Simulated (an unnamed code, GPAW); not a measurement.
**Ballistic transport through a Rh chain with an Al atom on top of one atom, cheap and dear**

Aim: T(E), conductance and thermopower of a Rh chain with an Al atom on top of one atom, and what cheaper settings cost in accuracy.

Method: unnamed-code plane waves; Landauer transmission by layers, zero bias, in the first sound run; inputs show where later runs differ, in GPAW 26.7.0 and the unnamed code.

## Step 1: The starting structure

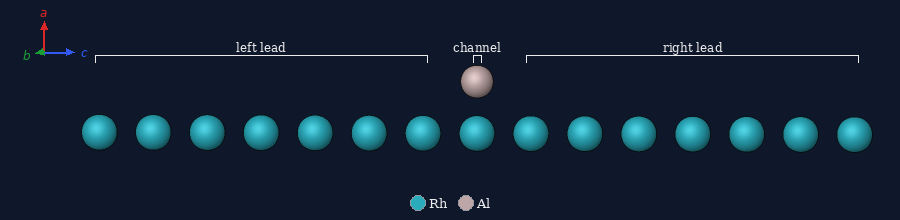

The starting structure, seen from the side, with the c axis across the page (rhodium blue, aluminium light grey).

The cell holds 16 atoms: 15 Rh and 1 Al. Cell: a = 9.000 Å, b = 9.000 Å, c = 34.500 Å, α = 90.0°, β = 90.0°, γ = 90.0°. Regions: left lead, 7 atoms (7 Rh); channel, 2 atoms (1 Rh and 1 Al); right lead, 7 atoms (7 Rh). Vacuum lies along a and b. The structure is stacked along c, and the current runs across the ab planes.

## Step 2: Plane-wave reference (PBE)

Plane waves give the reference curve, free of the bias of atom-centred orbitals.

Input file input.yaml:

```yaml
crystal:
  lattice:
    - [9.0, 0.0, 0.0]
    - [0.0, 9.0, 0.0]
    - [0.0, 0.0, 34.5]
  atoms:
    - { symbol: Rh, position: [0.5, 0.5, 0.0333333333] }
    - { symbol: Rh, position: [0.5, 0.5, 0.1] }
    - { symbol: Rh, position: [0.5, 0.5, 0.1666666667] }
    - { symbol: Rh, position: [0.5, 0.5, 0.2333333333] }
    - { symbol: Rh, position: [0.5, 0.5, 0.3] }
    - { symbol: Rh, position: [0.5, 0.5, 0.3666666667] }
    - { symbol: Rh, position: [0.5, 0.5, 0.4333333333] }
    - { symbol: Rh, position: [0.5, 0.5, 0.5] }
    - { symbol: Al, position: [0.7433, 0.5, 0.5] }
    - { symbol: Rh, position: [0.5, 0.5, 0.5666666667] }
    - { symbol: Rh, position: [0.5, 0.5, 0.6333333333] }
    - { symbol: Rh, position: [0.5, 0.5, 0.7] }
    - { symbol: Rh, position: [0.5, 0.5, 0.7666666667] }
    - { symbol: Rh, position: [0.5, 0.5, 0.8333333333] }
    - { symbol: Rh, position: [0.5, 0.5, 0.9] }
    - { symbol: Rh, position: [0.5, 0.5, 0.9666666667] }
kpoints:
  mp_grid: { grid: [1, 1, 3] }
hamiltonian:
  xc: pbe
scf:
  occupations: { method: fermi_dirac, width: 0.1 }
output:
  transmission:
    leads: [[0, 1]]
    e_range: [-2, 2]
    de: 0.05
    kmesh: [1, 1]
    reduced_basis: true
  write_potential: true
  write_density: true
  volumetric_format: npy
  elf: true
```

Run with:

```
$ dft run input.yaml --threads 2 --pin off --max-ram 4096MiB --backend cpu --events-out ev --progress --plain --runs-dir out
```

Numbers of over 12 decimals in the logs are rounded to 6 here.

The log of the run:

```text
Engine: dft, x86_64-unknown-linux-gnu
Pseudopotentials: kind: paw
Pseudopotential: Rh, paw, valence charge 17, recommended cutoff 420 eV (normal), Rh.paw
Pseudopotential: Al, paw, valence charge 3, recommended cutoff 420 eV (normal), Al.paw
Functional definition: PBE
  parameter kappa = 0.804
  parameter beta = 0.066725
  exchange = pbe_x(kappa = kappa, mu = beta*pi^2/3)
  correlation = pbe_c(beta = beta)
Crystal: 16 atoms, lattice volume = 2794.500 Å³
Basis set: ecut = 420 eV, 54559 PW (Γ)
Bands: 155, of which v1, the nominal top of the filled ones, is band 129 counted from 1 (128 counted from 0)
Symmetry: 4 space group operations
Space group: Pmm2 (ITA 25), of the structure as read, at distance tolerance 1.4e-4 Å
k-points: 2 of 3
Non-local potential: Rh, projectors of the file, l = 0: 3, l = 1: 2, l = 2: 2, l = 3: 1
Non-local potential: Al, projectors of the file, l = 0: 2, l = 1: 2, l = 2: 1
PAW form: soft (Blöchl's): semilocal exchange-correlation on the pseudo side does not see the compensation charge
PAW one-centre angular grid: Rh, 590 points (default); XC on 64 Gauss nodes
PAW one-centre angular grid: Al, 110 points (default); XC on 64 Gauss nodes
Initial density: superposition of atomic densities (neutral atoms: chi_scale 0, normalization atom), corrected by the library's trained network
Initial wavefunctions: pseudopotential atomic-orbital guess
Functional: x = pbe(κ = 0.804, μ = 0.219515), c = pbe(β = 0.066725)
SCF iter   1: F=—  HF=-96532.727894 eV  |F-HF|=—  |Δ(HF+E_count)|=         —  Δρ=1.03e-2  dr2=1.83e1  ethr=1.77e-3  ⟨swp⟩=6.0  Hψ=1154  notcnv=0
preconditioner: auto → LDOS  [metal: Δε(μ)=0.089 eV  Ē_g=3.308 eV  σ=0.100 eV  W_gap=0.22  n_scr=304 (ndim 8)  ℏωp=8.3 eV  f_vac=0.743  D(μ)=34.10/eV (n_scr^D=148)  β→1.0]
SCF iter   2: F=—  HF=-96532.462264 eV  |F-HF|=—  |Δ(HF+E_count)|=   2.66e-1  Δρ=7.58e-3  dr2=2.30e0  ethr=1.77e-3  ⟨swp⟩=3.0  Hψ=538  notcnv=0  defer=2
SCF iter   3: F=—  HF=-96532.374097 eV  |F-HF|=—  |Δ(HF+E_count)|=   8.82e-2  Δρ=2.26e-3  dr2=1.14e-1  ethr=8.93e-4  ⟨swp⟩=2.0  Hψ=514  notcnv=0  defer=2
SCF iter   4: F=—  HF=-96532.364654 eV  |F-HF|=—  |Δ(HF+E_count)|=   9.44e-3  Δρ=3.88e-4  dr2=7.65e-3  ethr=4.43e-5  ⟨swp⟩=2.0  Hψ=510  notcnv=0  defer=2
SCF iter   5: F=—  HF=-96532.366543 eV  |F-HF|=—  |Δ(HF+E_count)|=   1.89e-3  Δρ=2.31e-4  dr2=1.87e-3  ethr=2.97e-6  ⟨swp⟩=2.5  Hψ=443  notcnv=0  defer=2
SCF iter   6: F=—  HF=-96532.366588 eV  |F-HF|=—  |Δ(HF+E_count)|=   4.44e-5  Δρ=6.78e-5  dr2=3.02e-4  ethr=7.27e-7  ⟨swp⟩=1.0  Hψ=308  notcnv=0  defer=2
SCF iter   7: F=—  HF=-96532.366671 eV  |F-HF|=—  |Δ(HF+E_count)|=   8.36e-5  Δρ=2.16e-5  dr2=1.93e-5  ethr=1.17e-7  ⟨swp⟩=1.0  Hψ=308  notcnv=0  defer=2
SCF iter   8: F=—  HF=-96532.367736 eV  |F-HF|=—  |Δ(HF+E_count)|=   1.07e-3  Δρ=8.59e-6  dr2=4.62e-6  ethr=7.48e-9  ⟨swp⟩=2.0  Hψ=444  notcnv=0  defer=2
SCF iter   9: F=—  HF=-96532.367738 eV  |F-HF|=—  |Δ(HF+E_count)|=   1.71e-6  Δρ=3.62e-6  dr2=6.85e-7  ethr=1.79e-9  ⟨swp⟩=2.0  Hψ=384  notcnv=0  defer=2
SCF iter  10: F=—  HF=-96532.367738 eV  |F-HF|=—  |Δ(HF+E_count)|=   2.54e-7  Δρ=1.79e-6  dr2=1.23e-7  ethr=2.66e-10  ⟨swp⟩=1.0  Hψ=308  notcnv=0  defer=2
SCF iter  11: F=-96532.367738 eV  HF=-96532.367739 eV  |F-HF|=1.69e-8  |Δ(HF+E_count)|=   7.50e-8  Δρ=8.37e-7  dr2=3.72e-8  ethr=3.88e-11  ⟨swp⟩=12.0  Hψ=753  notcnv=0
SCF 1 converged in 11 iterations: F = -96532.367738 eV  dr2 = 3.72e-8
  greatest PAW one-centre occupation: 1.000 electrons in one spin orbital (limit 2), on the Rh atom at site 7 (counted from 0), in its partial waves of l = 0
transmission: 7 of 64 steps passed
transmission: 13 of 64 steps passed
[...]
transmission: 64 of 64 steps passed
WARN: The output density's exchange-correlation potential varies sharply where the density is thin. Do not read a vacuum level from v_tot or v_xc, or from such a field of the output density. On a cell that repeats whose density bears no net charge and no dipole along the vacuum's axis use v_es (v_loc + v_h of the components); under efield.dipole_correction with no amplitude use v_es + v_field, which holds any externa [...]
SCF converged after 11 iterations
Free energy (F): -96532.367738 eV
Harris-Foulkes:  -96532.367739 eV  (|F-HF|=1.69e-8)
Internal energy: -96530.956178 eV  (E = F + TS)
E sigma→0 (E₀):  -96531.661958 eV
Entropy (-TS):   -1.411560 eV (-88.223 meV/atom)
Fermi energy:    -3.089473 eV
--- Per-component energies (eV) ---
  E_band       = -7471.894693
  E_kinetic    = 8611.022684
  E_local      = -89523.691586  (includes V_loc(G=0)·N_el)
  E_nonlocal   = 5420.344599
  E_hartree    = 38138.635450
  E_xc         = -3309.995587
  E_vxc        = -4124.717866  (∫ρ·V_xc dr)
  E_paw        = -54309.866867  (= ΣΔE_a)
  E_vpaw       = -4132.141486  (= ΣTr[D̂ρ^β])
  E_aug_tail   = 0.013355  (compensation charges beyond the density's cutoff)
  E_ewald      = -1557.418225
  E_smearing   = -1.411560  (= −TS)
  E_closure    = -0.000000  (closes the sum)
  Σ components = -96532.367738   (vs F -96532.367738, Δ=0.00e0)
--- Band table (eV) ---
  k-point 0: bands = [... 125 lower, -3.2628, -3.2272, -3.2213, -3.2144, -3.1945, -3.1934, -3.1193, -3.0035, ... 22 higher]
  k-point 1: bands = [... 125 lower, -3.2305, -3.2016, -3.1906, -3.1845, -3.1299, -2.9584, -2.9470, -2.8718, ... 22 higher]
--- Transmission ---
  basis      : 717 plane waves across, 64 finite elements along
  points     : 1, standing for a mesh of 1 x 1
  energies   : 81 from -2.000000 to 2.000000 eV about the Fermi level, 0.050000 eV apart; the leads are filled to 0.000000 eV, and channels, transmission and decay are at 0.000000 eV
  crystal 0  : Rh1, at the sites [0, 1], period 2.3000 Å, over 32.20 Å; its Hamiltonian steps by up to 4.4 meV
    offset         : up to 0.0000 Å between an atom of the period and one for which it stands
    channels       : 4.000000e0 a spin
    conductance    : none, the energies end too early or step too widely for 300 K: set another output.transmission.e_range or a lower de, or, where they end at an eighth of basis.ecutwfc, a higher one
  junction   : crystal 0 to crystal 0, 0.70 to 32.90 Å
    transmission   : 3.434614e0 a spin
    conductance    : none, the energies end too early or step too widely for 300 K: set another output.transmission.e_range or a lower de, or, where they end at an eighth of basis.ecutwfc, a higher one
```

Run time: 25 min. Hardware: 2 threads of Intel Xeon 6975P-C (Granite Rapids), shared host; peak memory 3.3 GiB; 43 min of CPU time.

Numbers from this step:

| Quantity | Value |
| --- | --- |
| free energy | -96532.3677 eV |
| smearing term TS | 1.412 eV |
| symmetry operations | 4 |
| lead level | 0 eV from the Fermi level |
| transmission at the Fermi level (one spin) | 3.435 |
| open channels of the lead at the Fermi level (one spin) | 4 |
| step of the potential along the lead | 4.4 meV |
| offset of the lead | 0 Å |

One spin. Table of transmission, zone mean by energy, zero at the Fermi level:

```csv
energy (eV),"transmission, zone mean"
-2.0000,2.82
-1.7500,2.83
-1.5000,2.85
-1.2500,2.85
-1.0000,3.32
-0.7500,3.77
-0.5000,3.70
-0.3000,3.92
-0.2500,3.88
0.0000,3.43
0.2500,3.64
0.5000,3.57
0.7500,3.38
1.0000,2.73
1.2500,0.856
1.5000,0.843
1.7500,0.815
2.0000,0.766
```

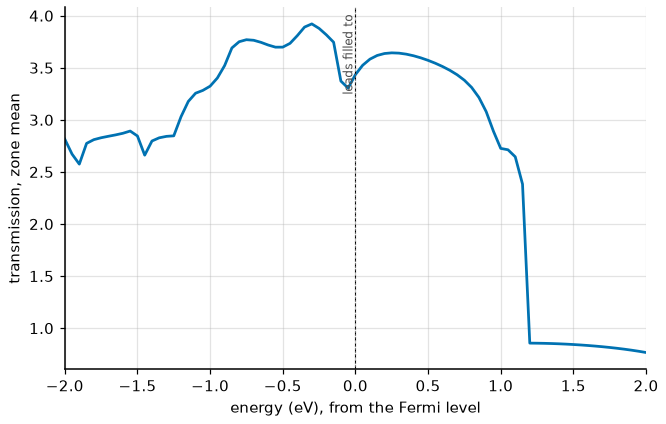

Transmission, zone mean against energy.

One spin. The open channels, zone mean by energy, zero at the Fermi level:

```csv
energy (eV),"open channels, zone mean"
-2.0000,3
-1.7500,3
-1.5000,3
-1.2500,3
-1.0000,5
-0.7500,6
-0.5000,6
-0.2500,6
0.0000,4
0.2500,4
0.5000,4
0.7500,4
1.0000,3
1.2500,1
1.5000,1
1.7500,1
2.0000,1
```

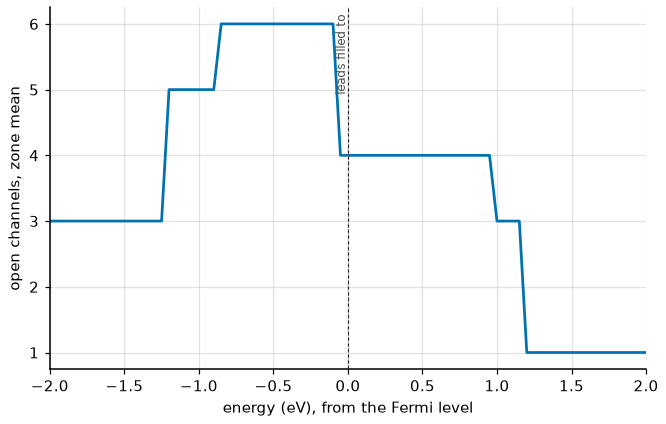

Open channels, zone mean against energy.

Crystal 0, spin -, k parallel (0, 0); distinct values, listed up to 1.5 1/Å. The Im kz of the slowest decaying states by energy, zero at the Fermi level:

```csv
energy (eV),decay 1 (Å⁻¹),decay 2 (Å⁻¹),decay 3 (Å⁻¹),decay 4 (Å⁻¹)
-2.000,0.594,0.686,0.687,1.31
-1.500,0.414,0.415,0.440,1.26
-1.000,0.186,1.21,1.21,1.25
-0.500,1.15,1.15,1.20,1.31
0.000,0.224,0.225,1.10,1.10
0.500,0.536,1.04,1.08,1.20
1.000,0.0502,0.685,0.980,1.02
1.500,0.132,0.132,0.278,0.784
2.000,0.181,0.181,0.380,0.855
```

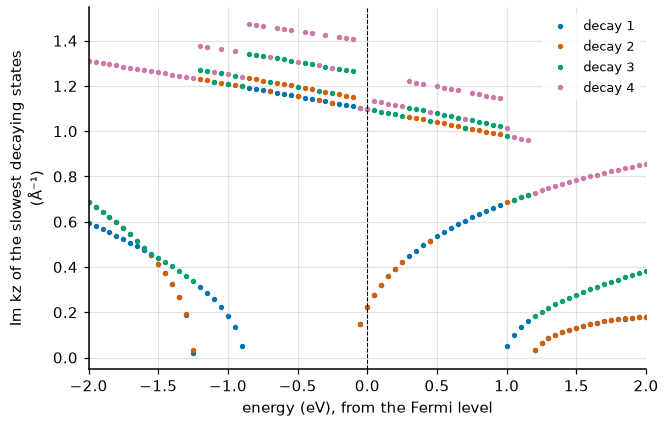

Im kz of the slowest decaying states against energy.

Crystal 0, spin -, k parallel (0, 0). Table of Re kz of states that move upwards by energy, zero at the Fermi level:

```csv
energy (eV),channel 1 (Å⁻¹),channel 2 (Å⁻¹),channel 3 (Å⁻¹),channel 4 (Å⁻¹),channel 5 (Å⁻¹),channel 6 (Å⁻¹)
-2.000,-0.720,-0.720,0.678,-,-,-
-1.500,-0.618,-0.618,0.741,-,-,-
-1.000,-0.522,-0.522,0.437,0.438,0.807,-
-0.500,-0.430,-0.430,0.351,0.833,0.833,0.882
0.000,-0.336,-0.336,0.525,0.971,-,-
0.500,-0.237,-0.237,0.647,1.09,-,-
1.000,-0.112,-0.111,0.740,-,-,-
1.500,0.816,-,-,-,-,-
2.000,0.880,-,-,-,-,-
```

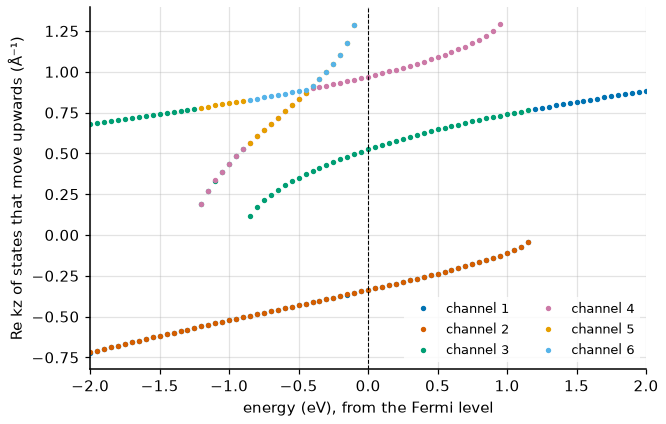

Re kz of states that move upwards, plotted against energy.

The electrostatic potential energy of an electron (with the applied field's), less the Fermi level, planar mean oscillates, so the rows of the table below give means over windows of 2.3 Å about each position, cut where the curve ends. Its maxima inside the range that stand out by 2 % of the span (Å: eV): 2.3: 4.89, 4.6: 4.88, 6.9: 4.88, 9.2: 4.86, 11.5: 4.81, 13.8: 4.73, 16.0: 4.23, 18.5: 4.23, 20.7: 4.73, 23.0: 4.81, 25.3: 4.86, 27.6: 4.88, 29.9: 4.88, 32.2: 4.89. Its first 14 minima: 1.1: 2.92, 3.5: 2.92, 5.8: 2.91, 8.1: 2.91, 10.3: 2.87, 12.7: 2.82, 14.9: 2.65, 17.2: 1.35, 19.6: 2.65, 21.9: 2.82, 24.1: 2.87, 26.4: 2.91, 28.8: 2.91, 31.1: 2.92.

Electrostatic potential energy of an electron (with the applied field's), less the Fermi level, planar mean against z; means over each step:

```csv
z (Å),"electrostatic potential energy of an electron (with the applied field's), less the Fermi level, planar mean (eV)"
1.15,3.94
3.45,3.94
5.75,3.93
8.05,3.92
10.35,3.89
12.65,3.83
14.95,3.62
17.25,2.67
19.55,3.62
21.85,3.83
24.15,3.89
26.45,3.92
28.75,3.93
31.05,3.94
33.35,3.88
```

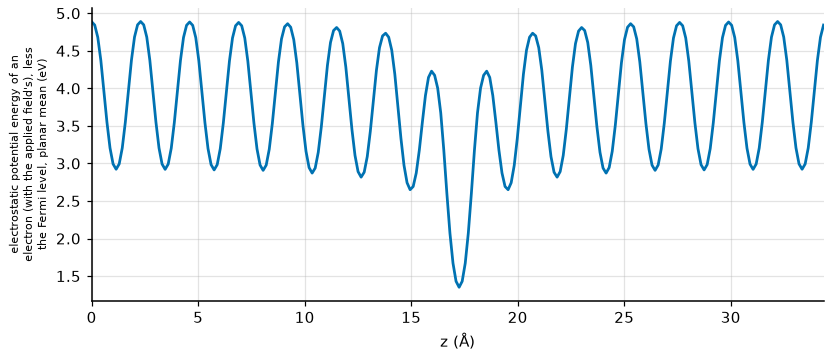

Electrostatic potential energy of an electron (with the applied field's), less the Fermi level, planar mean, plotted against z.

The valence density, planar mean oscillates, so the rows of the table below give means over windows of 2.3 Å about each position, cut where the curve ends. Its first 14 maxima inside the range that stand out by 2 % of the span (Å: e/Å³): 1.1: 0.202, 3.5: 0.202, 5.8: 0.202, 8.1: 0.202, 10.3: 0.202, 12.7: 0.203, 14.9: 0.204, 17.2: 0.216, 19.6: 0.204, 21.9: 0.203, 24.1: 0.202, 26.4: 0.202, 28.8: 0.202, 31.1: 0.202. Its minima: 2.3: 0.0219, 4.6: 0.0219, 6.9: 0.0219, 9.2: 0.0219, 11.5: 0.0219, 13.8: 0.0222, 16.1: 0.0285, 18.4: 0.0285, 20.7: 0.0222, 23.0: 0.0219, 25.3: 0.0219, 27.6: 0.0219, 29.9: 0.0219, 32.2: 0.0219.

The valence density, planar mean by z; means over each step:

```csv
z (Å),"valence density, planar mean (e/Å³)"
1.15,0.0913
3.45,0.0913
5.75,0.0912
8.05,0.0913
10.35,0.0913
12.65,0.0913
14.95,0.0930
17.25,0.104
19.55,0.0930
21.85,0.0913
24.15,0.0913
26.45,0.0913
28.75,0.0912
31.05,0.0913
33.35,0.0958
```

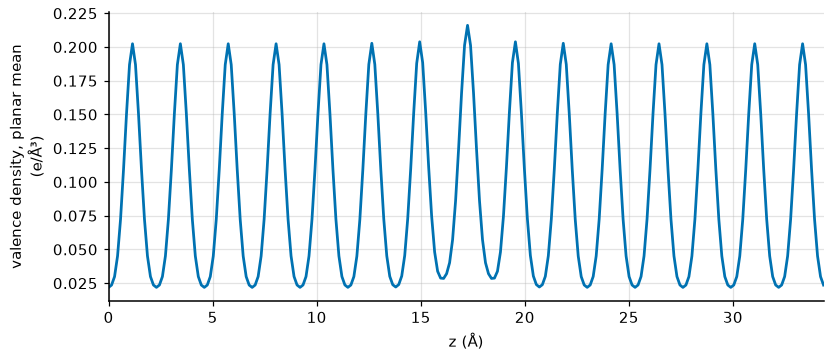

Valence density, planar mean against z.

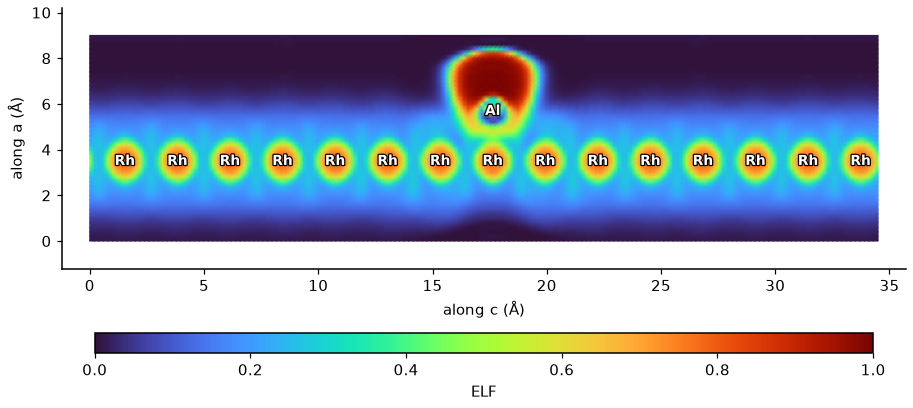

ELF in the ca plane at fractional y = 0.500, with atoms of Rh and Al within 0.2 Å of it. It is the smooth field of the valence electrons, not physical close to the nuclei.

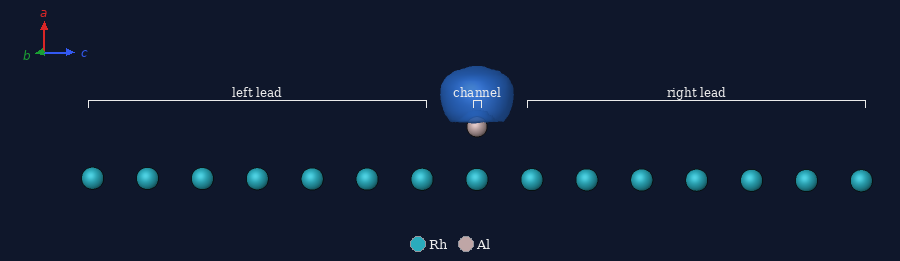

Surface of ELF = 0.85.

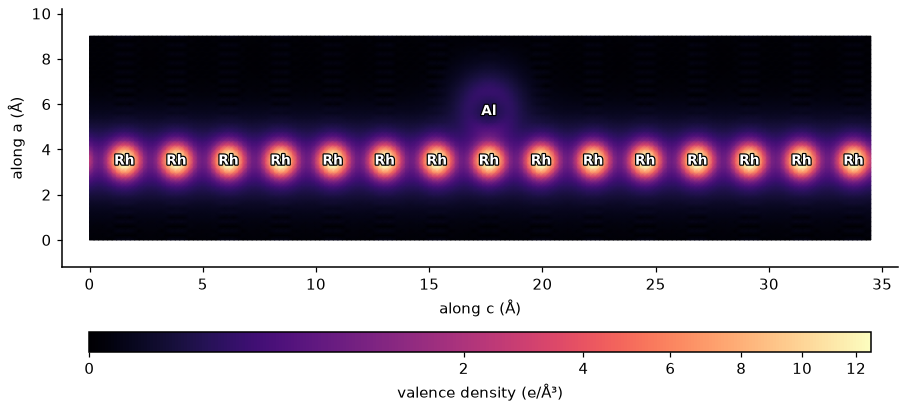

Valence density in the ca plane at fractional y = 0.500, with atoms of Rh and Al within 0.2 Å of it. It is the smooth field of the valence electrons, not physical close to the nuclei. The colour scale is stretched toward low values.

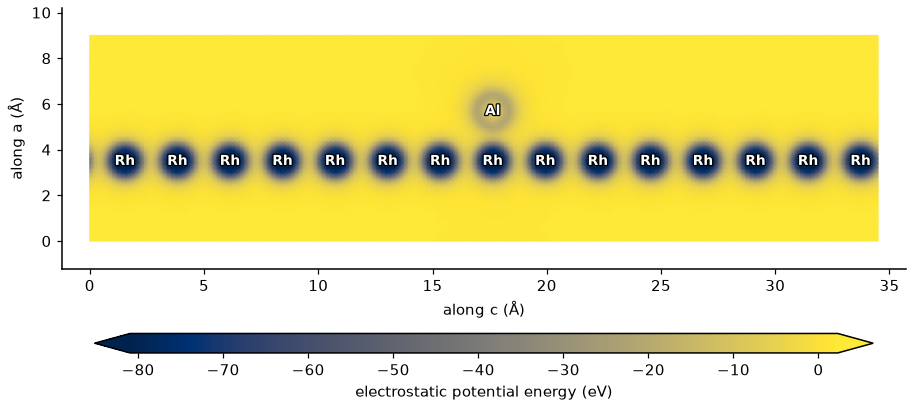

Electrostatic potential energy in the ca plane at fractional y = 0.500, with atoms of Rh and Al within 0.2 Å of it. With pseudopotentials it is smooth inside the atoms' cores, unlike the true potential.

T at the Fermi level is 3.43 of 4 open channels a spin.

(Continued in part 2 of 3.)

[Logs are printed without paths, hosts, clocks, repeated set-up lines and the standing remarks that a program may print on its own settings, such as how far it seeks lower states.]

[Hosts, paths, dates, database ids (printed as entryN), source tags and the programs' standing remarks are cut or masked in the printed files.]
